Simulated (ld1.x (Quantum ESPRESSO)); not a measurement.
# Pseudopotential generation for Lu: PAW, PBE

Do these settings give a usable potential? It is generated, then checked for transferability, scattering, ghosts and hardness.

The numbers are computed with ld1.x (Quantum ESPRESSO) 7.5 (PBE, scalar-relativistic, spin-unpolarised reference atom).

## 1. Settings

Typed settings, in words:

```
element                 : lutetium (Lu, Z = 71)
type                    : PAW
frozen core             : [Kr]
valence charge          : 35
reference configuration : 4d10 4f14 5s2 5p6 5d1 6s2 6p0
partial waves           : 5s (bound): rcut 1.50, rcutus 1.70 bohr; 6s (bound): rcut 1.50, rcutus 1.70 bohr; 5p (bound): rcut 1.85, rcutus 2.15 bohr; 6p (bound, empty): rcut 1.85, rcutus 2.15 bohr; 4d (bound): rcut 0.75, rcutus 1.00 bohr; 5d (bound): rcut 0.75, rcutus 1.00 bohr; 4f (bound): rcut 0.75, rcutus 0.90 bohr; 4f channel at -0.4 Ry: rcut 0.75, rcutus 0.90 bohr
local potential         : all-electron potential smoothed inside 1.80 bohr (lloc = -1)
core correction         : Bessel-smoothed model core, default radius (core density twice the valence density)
augmentation charge     : PSQ, radius 0.75 bohr
```

The nodes and maxima of the atom's own shells, from an earlier all-electron run, set the scale for the radii.

All-electron outer shells of the reference configuration (PBE, scalar-relativistic, ld1.x):

| shell | level (eV) | outermost node (bohr) | outermost maximum (bohr) |
| --- | --- | --- | --- |
| 4s | -485.71 | 0.25 | 0.44 |
| 4p | -358.18 | 0.25 | 0.47 |
| 4d | -191.92 | 0.23 | 0.48 |
| 5s | -61.06 | 0.57 | 1.04 |
| 5p | -31.66 | 0.61 | 1.19 |
| 4f | -9.62 | – | 0.47 |
| 6s | -4.66 | 1.41 | 3.08 |
| 5d | -1.75 | 0.68 | 1.84 |
| 6p | -1.34 | 1.73 | 4.26 |

## 2. The generation run

The input, Lu.in:

```
 &input
   title='Lu', zed=71., rel=1, dft='PBE', iswitch=3,
   config='[Xe] 4f14 5d1 6s2 6p0',
   nld=4, rlderiv=2.35, eminld=-16.0, emaxld=5.0, deld=0.04
 /
 &inputp
   pseudotype=3, lpaw=.true., tm=.true., lloc=-1, rcloc=1.80,
   nlcc=.true., new_core_ps=.true.,
   which_augfun='PSQ', rmatch_augfun=0.75,
   file_pseudopw='Lu.UPF', file_wfcaegen='ae.wfc', file_wfcncgen='nc.wfc', file_beta='beta', file_chi='chi', file_wfcusgen='us.wfc'
 /
8
5S  1  0   2.00   0.00  1.50  1.70  0.0
6S  2  0   2.00   0.00  1.50  1.70  0.0
5P  2  1   6.00   0.00  1.85  2.15  0.0
6P  3  1   0.00   0.00  1.85  2.15  0.0
4D  3  2  10.00   0.00  0.75  1.00  0.0
5D  4  2   1.00   0.00  0.75  1.00  0.0
4F  4  3  14.00   0.00  0.75  0.90  0.0
4F  4  3   0.00  -0.40  0.75  0.90  0.0
 &test
   configts(1)='4d10 4f14 5s2 5p6 5d1 6s2 6p0'
 /
```

Command:

```
ld1.x < Lu.in > Lu.out
```

What the program wrote to Lu.out (without the banner and most projector matrices):

```text
     Program LD1 v.7.5
     --------------------------- All-electron run ----------------------------

     Lu
     scalar relativistic calculation

     atomic number is 71.00
     dft =PBE   lsd =0 sic =0 latt =0  beta=0.20 tr2=1.0E-14
     Exchange-correlation= PBE
                           (   1   4   3   4   0   0   0)
     mesh =1271 r(mesh) = 100.71756 a.u. xmin = -7.00 dx = 0.01250
     1 Ry =  13.60569312 eV, c = 137.03599908

     n l     nl                  e(Ry)          e(Ha)          e(eV)
     1 0     1S 1( 2.00)     -4648.5360     -2324.2680    -63246.5547
     2 0     2S 1( 2.00)      -791.2845      -395.6422    -10765.9736
     2 1     2P 1( 6.00)      -696.0548      -348.0274     -9470.3078
     3 0     3S 1( 2.00)      -179.3236       -89.6618     -2439.8215
     3 1     3P 1( 6.00)      -150.7516       -75.3758     -2051.0794
     4 0     4S 1( 2.00)       -35.6988       -17.8494      -485.7065
     4 1     4P 1( 6.00)       -26.3256       -13.1628      -358.1779
     3 2     3D 1(10.00)      -116.4756       -58.2378     -1584.7315
     5 0     5S 1( 2.00)        -4.4877        -2.2439       -61.0585
     5 1     5P 1( 6.00)        -2.3270        -1.1635       -31.6611
     4 2     4D 1(10.00)       -14.1055        -7.0527      -191.9148
     4 3     4F 1(14.00)        -0.7073        -0.3537        -9.6238
     5 2     5D 1( 1.00)        -0.1286        -0.0643        -1.7493
     6 0     6S 1( 2.00)        -0.3424        -0.1712        -4.6591
     6 1     6P 1( 0.00)        -0.0988        -0.0494        -1.3448

     final scf error:  8.3E-15 reached in  37 iterations

     Etot =  -29126.697660 Ry,  -14563.348830 Ha, -396288.910042 eV

     Ekin =   31830.985536 Ry,   15915.492768 Ha,  433082.621009 eV
     Encl =  -71781.075823 Ry,  -35890.537911 Ha, -976631.289685 eV
     Eh   =   11423.681959 Ry,    5711.840979 Ha,  155427.111063 eV
     Exc  =    -600.289331 Ry,    -300.144666 Ha,   -8167.352428 eV

     normalization and overlap integrals

     s(1S/1S) =  1.000000  <r> =   0.0193  <r2> =    0.0005  r(max) =   0.0121
     s(2S/2S) =  1.000000  <r> =   0.0818  <r2> =    0.0079  r(max) =   0.0689
     s(2P/2P) =  1.000000  <r> =   0.0729  <r2> =    0.0065  r(max) =   0.0564
     s(3S/3S) =  1.000000  <r> =   0.2126  <r2> =    0.0517  r(max) =   0.1969
     s(3P/3P) =  1.000000  <r> =   0.2123  <r2> =    0.0523  r(max) =   0.1920
     s(4S/4S) =  1.000000  <r> =   0.4779  <r2> =    0.2579  r(max) =   0.4437
     s(4P/4P) =  1.000000  <r> =   0.5078  <r2> =    0.2935  r(max) =   0.4664
     s(3D/3D) =  1.000000  <r> =   0.1925  <r2> =    0.0434  r(max) =   0.1572
     s(5S/5S) =  1.000000  <r> =   1.1711  <r2> =    1.5453  r(max) =   1.0380
     s(5P/5P) =  1.000000  <r> =   1.3946  <r2> =    2.2180  r(max) =   1.1910
     s(4D/4D) =  1.000000  <r> =   0.5475  <r2> =    0.3481  r(max) =   0.4782
     s(4F/4F) =  1.000000  <r> =   0.7246  <r2> =    0.7011  r(max) =   0.4664
     s(5D/5D) =  1.000000  <r> =   2.9304  <r2> =   11.0633  r(max) =   1.8447
     s(6S/6S) =  1.000000  <r> =   3.6444  <r2> =   15.1664  r(max) =   3.0797
     s(6P/6P) =  1.000000  <r> =   5.3952  <r2> =   33.9240  r(max) =   4.2623

     ------------------------ End of All-electron run ------------------------

     --------------------- Generating PAW atomic setup --------------------

      Generating local potential from pseudized AE potential:
      Matching radius rcloc =   1.8000

      Local pseudo, rcloc= 1.799 Estimated cut-off energy=     7.74 Ry

      Computing core charge for nlcc:

       r > 0.30 : true rho core
      Core charge pseudized with two Bessel functions
      Integrated core pseudo-charge :  27.70
      Wfc-us  5S rcutus= 1.711  Estimated cut-off energy=    18.32 Ry
      Wfc-us  6S rcutus= 1.711  Estimated cut-off energy=    35.67 Ry
      Wfc-us  5P rcutus= 2.143  Estimated cut-off energy=    18.45 Ry
      Wfc-us  6P rcutus= 2.143  Estimated cut-off energy=    33.77 Ry
      Wfc-us  4D rcutus= 1.012  Estimated cut-off energy=   121.18 Ry
      Wfc-us  5D rcutus= 1.012  Estimated cut-off energy=    97.96 Ry
      Wfc-us  4F rcutus= 0.893  Estimated cut-off energy=   197.31 Ry
      Wfc-us  4F rcutus= 0.893  Estimated cut-off energy=   199.21 Ry

     Required augmentation: PSQ   radius:    0.750000

     Q pseudized with Bessel functions
     Expected ecutrho=    1047.5143 due to l1=  3   l2=  3

     Estimated PAW energy =-1889.146161 Ryd

     The PAW screened D coefficients
     7.88734     2.69537     0.00000     0.00000     0.00000     0.00000
     0.00000     0.00000
     2.69537     0.88900     0.00000     0.00000     0.00000     0.00000
     0.00000     0.00000
     0.00000     0.00000     0.32637     0.53716     0.00000     0.00000
     0.00000     0.00000
     0.00000     0.00000     0.53716     0.17066     0.00000     0.00000
     0.00000     0.00000
     0.00000     0.00000     0.00000     0.00000   -19.63290    -0.85617
     0.00000     0.00000
     0.00000     0.00000     0.00000     0.00000    -0.85617    -0.04020
     0.00000     0.00000
     0.00000     0.00000     0.00000     0.00000     0.00000     0.00000
   -12.18579    -6.95918
     0.00000     0.00000     0.00000     0.00000     0.00000     0.00000
    -6.95918    -3.97621

     The PAW descreened D coefficients (US)
    -0.26774    -0.37171     0.00000     0.00000     0.00000     0.00000
     0.00000     0.00000
    -0.37171    -0.26892     0.00000     0.00000     0.00000     0.00000
     0.00000     0.00000
     0.00000     0.00000     1.17311    -0.19383     0.00000     0.00000
     0.00000     0.00000
     0.00000     0.00000    -0.19383    -0.37875     0.00000     0.00000
     0.00000     0.00000
     0.00000     0.00000     0.00000     0.00000   -11.87570     0.66821
     0.00000     0.00000
     0.00000     0.00000     0.00000     0.00000     0.66821     0.20099
     0.00000     0.00000
     0.00000     0.00000     0.00000     0.00000     0.00000     0.00000
    -7.40606    -4.13716
     0.00000     0.00000     0.00000     0.00000     0.00000     0.00000
    -4.13716    -2.31150

     ------------------- End of pseudopotential generation -------------------

     [... the all-electron block is printed once more ...]


     Computing logarithmic derivative in   2.35394
     Computing logarithmic derivative in   2.35394
     Computing the partial wave expansion
     R is outside the sphere for l=    0 j= 0.00
     R is outside the sphere for l=    0 j= 0.00
     R is outside the sphere for l=    1 j= 0.00
     R is outside the sphere for l=    1 j= 0.00
     R is outside the sphere for l=    2 j= 0.00
     R is outside the sphere for l=    2 j= 0.00
     R is outside the sphere for l=    3 j= 0.00
     R is outside the sphere for l=    3 j= 0.00

     ---------------------- Testing the pseudopotential ----------------------

     Lu
     scalar relativistic calculation

     atomic number is 71.00   valence charge is 35.00
     dft = SLA  PW   PBX  PBC   lsd =0 sic =0 latt =0  beta=0.20 tr2=1.0E-14
     mesh =1271 r(mesh) = 100.71756 xmin = -7.00 dx = 0.01250

     n l     nl             e AE (Ry)        e PS (Ry)    De AE-PS (Ry)
     3 2     4D   1(10.00)      -14.10547      -14.10533       -0.00014
     4 3     4F   1(14.00)       -0.70733       -0.70722       -0.00012
     1 0     5S   1( 2.00)       -4.48772       -4.48765       -0.00007
     2 1     5P   1( 6.00)       -2.32704       -2.32700       -0.00005
     4 2     5D   1( 1.00)       -0.12857       -0.12855       -0.00002
     2 0     6S   1( 2.00)       -0.34244       -0.34243       -0.00001
     3 1     6P   1( 0.00)       -0.09884       -0.09884       -0.00000

     eps = 2.1E-15  iter =  9

     Etot =  -29126.697660 Ry,  -14563.348830 Ha, -396288.910042 eV
     Etotps = -1889.146183 Ry,    -944.573092 Ha,  -25703.143235 eV

     Ekin =    1921.216933 Ry,     960.608466 Ha,   26139.488011 eV
     Encl =   -4466.676442 Ry,   -2233.338221 Ha,  -60772.228950 eV
     Ehrt =    1256.603109 Ry,     628.301554 Ha,   17096.956278 eV
     Ecxc =    -600.289783 Ry,    -300.144892 Ha,   -8167.358574 eV
     (Ecc =    -211.817934 Ry,    -105.908967 Ha,   -2881.929811 eV)

     ---------------------- End of pseudopotential test ----------------------
```

Wall time 2.6 s (1 thread of Neoverse-V2, shared host). This counts the later configuration tests of the new file too.

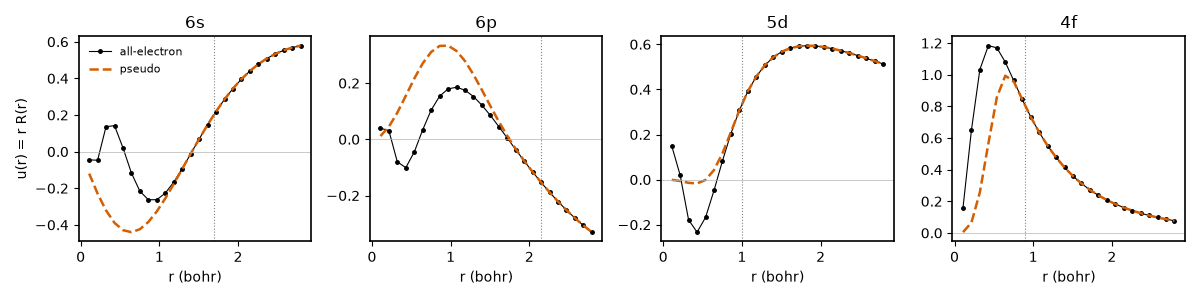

All-electron and pseudo partial waves (6s, 6p, 5d, 4f), with the matching radii dotted. The curves join 26 sampled radii, too few to resolve the innermost nodes.

(Continued in part 2 of 2.)
